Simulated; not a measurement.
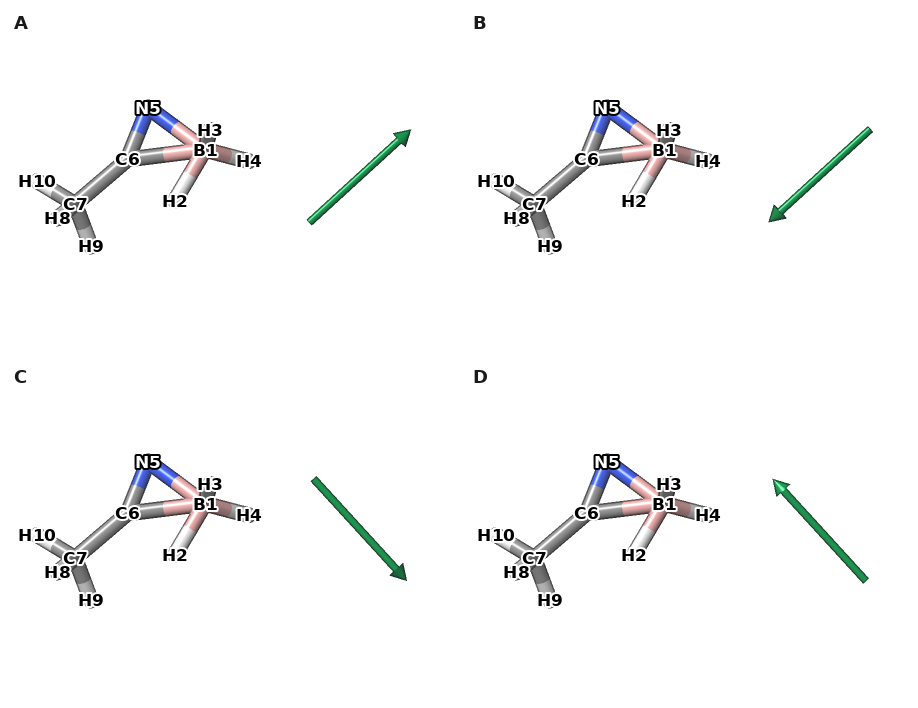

The same molecule four times, each with an arrow. Geometry: start. Level of theory: RKS PBE0-D4/def2-SVP.

> Which arrow points along the dipole moment, from the negative to the positive end?

B. The dipole moment is 4.28 D; it points from the side of H3, H4 to the side of H8, H9, H10 (the outermost atoms at the two ends).

The PBE0-D4/def2-SVP run behind this (10 atoms in its input) took 61 s of wall time on 2 threads of Intel Xeon Platinum 8375C. The host was shared, so the time is rough. The program was a development build.
